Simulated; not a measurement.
## Run report: GaSb, single-point calculation

- system: GaSb (Fm-3m, 2 atoms in the cell)
- method: DFT, PBEsol, plane waves, PAW, no spin polarisation

The structure was built on a prototype by a generator. The geometry comes from this level: r2SCAN. It belongs to a series of runs on one base structure; here: kpoints.mp_grid.grid = [8, 8, 1].

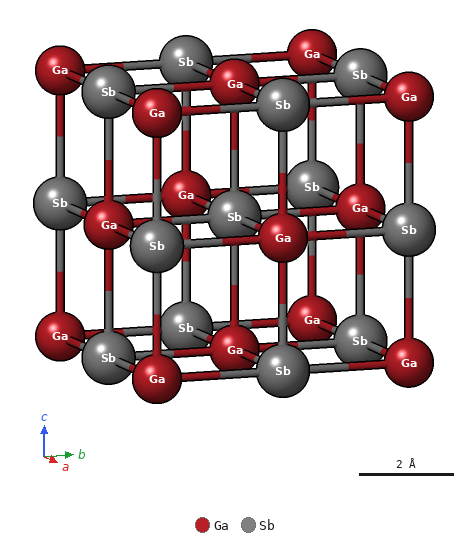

Figure 1. The structure (ball-and-stick view of the cell 4 times as large as that of the calculation, set on its symmetry axes, seen slightly off an axis). An atom can appear more than once, as a periodic image. Near neighbours in the periodic cell (some may lie outside the picture): Ga has 6 Sb at 2.87 Å; Sb has 6 Ga at 2.87 Å.

**Input file**
```yaml
crystal:
  lattice:
    - [0.0, 2.8731179487, 2.8731179487]
    - [2.8731179487, 0.0, 2.8731179487]
    - [2.8731179487, 2.8731179487, 0.0]
  atoms:
    - { symbol: Ga, position: [0.0, 0.0, 0.0] }
    - { symbol: Sb, position: [0.5, 0.5, 0.5] }
kpoints:
  mp_grid: { grid: [8, 8, 1] }
hamiltonian:
  xc: pbesol
scf:
  occupations: { method: fermi_dirac, width: 0.02 }
  n_extra_bands: 4
output:
  forces: true
  stress: true
  eigenvalues: true
```

Launched with:
```bash
dft run input.yaml --threads 4 --pin off --max-ram 3686MiB --backend cpu --events-out ev --progress --plain --runs-dir out
```

**Output**
```
Warning: crystal.symmetry: narrowed to the stabiliser of the k-point mesh — unitary ops 48 → 8; excluded 40 operations that carry a point of the 8×8×1 mesh (shift [0, 0, 0]) off the mesh (the run samples exactly the mesh kpoints.mp_grid names, as under crystal.symmetry.detect: false, and its converged state has the mesh's symmetry, not the crystal's; ε∞, the Born charges and the force constants of a linear response (`dielectric:` by the response, `phonons.method: dfpt`) are averaged over those of the crystal's operations that the state keeps within a tolerance, where `mesh_tensors`, `unaveraged_element` or `gamma_mean_max_change_ev_ang2` stands beside them; a row that `dielectric.field_direction` solves alone is averaged likewise, with nothing beside; a Γ-centred mesh of equal divisions is mapped onto itself by every operation and keeps the whole group, as does a half-shifted one under kpoints.further_shifts: images)
scf.n_extra_bands = 4 over 14 filled bands (N_el = 28.0): the run solves 18 bands
Engine: dft, aarch64-unknown-linux-gnu
Pseudopotentials: kind: paw
Pseudopotential: Ga, paw, valence charge 13, recommended cutoff 420 eV (normal), Ga.paw
Pseudopotential: Sb, paw, valence charge 15, recommended cutoff 420 eV (normal), Sb.paw
Functional definition: PBEsol
  exchange = pbesol_x
  correlation = pbesol_c
Crystal: 2 atoms, lattice volume = 47.434 Å³
Basis set: ecut = 420 eV, 941 PW (Γ), exchange–correlation on 60×60×60 points (8 copies of the dense FFT grid, shifted against one another)
Bands: 18, of which v1, the nominal top of the filled ones, is band 14 counted from 1 (13 counted from 0)
Symmetry: 8 space group operations
k-points: 21 of 64
Non-local potential: Ga, projectors of the file, l = 0: 2, l = 1: 2, l = 2: 3, l = 3: 1
Non-local potential: Sb, projectors of the file, l = 0: 2, l = 1: 2, l = 2: 2, l = 3: 2
PAW form: soft (Blöchl's): semilocal exchange-correlation on the pseudo side does not see the compensation charge
PAW frozen core: Ga, regenerated for the run's functional, and the local potential with it (the file was generated under x = pbe(κ = 0.804, μ = 0.2195149727645171), c = pbe(β = 0.06672455060314922))
PAW frozen core: Sb, regenerated for the run's functional, and the local potential with it (the file was generated under x = pbe(κ = 0.804, μ = 0.2195149727645171), c = pbe(β = 0.06672455060314922))
PAW one-centre angular grid: Ga, 590 points (default); XC on 64 Gauss nodes
PAW one-centre angular grid: Sb, 590 points (default); XC on 64 Gauss nodes
Initial density: superposition of atomic densities (neutral atoms: chi_scale 0, normalization atom), corrected by the library's trained network
Initial wavefunctions: pseudopotential atomic-orbital guess
Functional: x = pbesol(κ = 0.804, μ = 0.12345679012345678), c = pbesol(β = 0.046)
SCF iter   1: F=—  HF=-10148.348935 eV  |F-HF|=—  |Δ(HF+E_count)|=         —  Δρ=1.16e-2  dr2=8.79e-2  ethr=1.77e-3  ⟨swp⟩=6.1  Hψ=1893  notcnv=0
preconditioner: auto → Kerker (q_TF=auto, 2.499 Å⁻¹)  [metal: Δε(μ)=0.044 eV  Ē_g=14.208 eV  σ=0.020 eV  W_gap=0.47  n_scr=14 (ndim 8)  ℏωp=22.9 eV  f_vac=0.000  D(μ)=4.06/eV (n_scr^D=58)]
SCF iter   2: F=—  HF=-10148.337171 eV  |F-HF|=—  |Δ(HF+E_count)|=   1.18e-2  Δρ=7.79e-3  dr2=3.95e-2  ethr=3.14e-4  ⟨swp⟩=1.7  Hψ=569  notcnv=0
SCF iter   3: F=—  HF=-10148.334562 eV  |F-HF|=—  |Δ(HF+E_count)|=   2.61e-3  Δρ=2.69e-3  dr2=2.68e-3  ethr=1.41e-4  ⟨swp⟩=2.7  Hψ=642  notcnv=0  defer=1
SCF iter   4: F=—  HF=-10148.333279 eV  |F-HF|=—  |Δ(HF+E_count)|=   1.28e-3  Δρ=1.21e-3  dr2=6.53e-4  ethr=9.58e-6  ⟨swp⟩=2.0  Hψ=649  notcnv=0  defer=1
SCF iter   5: F=—  HF=-10148.333509 eV  |F-HF|=—  |Δ(HF+E_count)|=   2.30e-4  Δρ=4.89e-4  dr2=8.43e-5  ethr=2.33e-6  ⟨swp⟩=2.0  Hψ=752  notcnv=0  defer=1
SCF iter   6: F=—  HF=-10148.333471 eV  |F-HF|=—  |Δ(HF+E_count)|=   3.75e-5  Δρ=1.79e-4  dr2=1.30e-5  ethr=3.01e-7  ⟨swp⟩=2.0  Hψ=652  notcnv=0  defer=1
SCF iter   7: F=—  HF=-10148.333471 eV  |F-HF|=—  |Δ(HF+E_count)|=   1.15e-7  Δρ=4.25e-5  dr2=9.42e-7  ethr=4.65e-8  ⟨swp⟩=2.0  Hψ=671  notcnv=0  defer=1
SCF iter   8: F=-10148.333472 eV  HF=-10148.333472 eV  |F-HF|=4.54e-8  |Δ(HF+E_count)|=   1.02e-6  Δρ=1.23e-5  dr2=9.13e-8  ethr=3.57e-10  ⟨swp⟩=3.6  Hψ=1480  notcnv=0
SCF 1 converged in 8 iterations: F = -10148.333472 eV  dr2 = 9.13e-8
  greatest PAW one-centre occupation: 0.996 electrons in one spin orbital (limit 2), on the Sb atom at site 1 (counted from 0), in its partial waves of l = 2
SCF converged after 8 iterations
Free energy (F): -10148.333472 eV
Harris-Foulkes:  -10148.333472 eV  (|F-HF|=4.54e-8)
Internal energy: -10148.326750 eV  (E = F + TS)
E sigma→0 (E₀):  -10148.330111 eV
Entropy (-TS):   -0.006722 eV (-3.361 meV/atom)
Fermi energy:    10.213100 eV
--- Per-component energies (eV) ---
  E_band       = -189.852192
  E_kinetic    = 327.224818
  E_local      = -3383.309337  (includes V_loc(G=0)·N_el)
  E_nonlocal   = 789.022908
  E_hartree    = 1567.850315
  E_xc         = -206.767588
  E_vxc        = -155.621660  (∫ρ·V_xc dr)
  E_paw        = -6447.640822  (= ΣΔE_a)
  E_vpaw       = -902.864109  (= ΣTr[D̂ρ^β])
  E_aug_tail   = -0.000107  (compensation charges beyond the density's cutoff)
  E_ewald      = -2795.901772
  E_core_change = 1.194835  (= ΣΔE_core)
  E_smearing   = -0.006722  (= −TS)
  E_closure    = -0.000000  (closes the sum)
  Σ components = -10148.333472   (vs F -10148.333472, Δ=0.00e0)
--- Forces (eV/Å), atoms counted from 1 ---
  atom   1  Ga    -0.00000000    -0.00000000     0.00000000
  atom   2  Sb     0.00000000     0.00000000     0.00000000
  max |Σ_I F_I| component: 4.97e-29 eV/Å
--- Stress (GPa, compression-positive) ---
       14.665056       4.713684      -0.000000
        4.713684      14.665056       0.000000
        0.000000       0.000000      -0.426967
  P = ⅓ Tr σ = 9.6344 GPa (96.344 kbar)
--- Band table (eV; the first three rows and the last of 21) ---
  k-point 0: bands = ["-18.5793", "-18.5597", "-18.5353", "-18.4920", "-18.4791", "-4.8896", "-4.8830", "-4.8597", "-4.8310", "-4.8170", "-1.9815", "9.9173", "10.0894", "10.1127", "10.2231", "16.1438", "16.1840", "16.2002"]
  k-point 1: bands = ["-18.5781", "-18.5591", "-18.5352", "-18.4922", "-18.4781", "-4.8883", "-4.8862", "-4.8594", "-4.8345", "-4.8153", "-1.7804", "7.8316", "10.1077", "10.1691", "11.6496", "15.1778", "15.1901", "15.4518"]
  k-point 2: bands = ["-18.5756", "-18.5576", "-18.5349", "-18.4928", "-18.4757", "-4.8942", "-4.8860", "-4.8583", "-4.8428", "-4.8109", "-1.1870", "5.5780", "10.1525", "10.2043", "12.2570", "13.7193", "13.7438", "14.3486"]
  k-point 20: bands = ["-18.5847", "-18.5471", "-18.5298", "-18.4978", "-18.4664", "-4.9452", "-4.8760", "-4.8729", "-4.8353", "-4.7924", "1.1614", "4.8246", "6.0269", "7.5189", "7.5379", "12.8867", "18.8767", "18.9274"]
```

**Key numbers**

| quantity | value |
| --- | --- |
| outcome | converged |
| space group (tolerance 0.01 Å) | Fm-3m (225) |
| electrons treated | 28 |
| free energy | −10148.3335 eV |
| Fermi energy | 10.213 eV |
| band gap | none (metallic) |
| pressure | 9.63 GPa |
| largest force (length of the vector) | under 0.001 eV/Å |
| hardware | 4 threads of Arm Neoverse V1, 112 GiB of memory available, shared host |
| wall time | 0.73 s (CPU time 2 s) |
| peak memory | 0.33 GiB |

**Remarks**

Settings chosen away from the usual ones: kpoints.mp_grid.grid = [8, 8, 1]. Warnings of the run: the k-point mesh lowers the symmetry that the run can use. The k-point mesh is coarse for a cell of this size, so the results may not be converged.
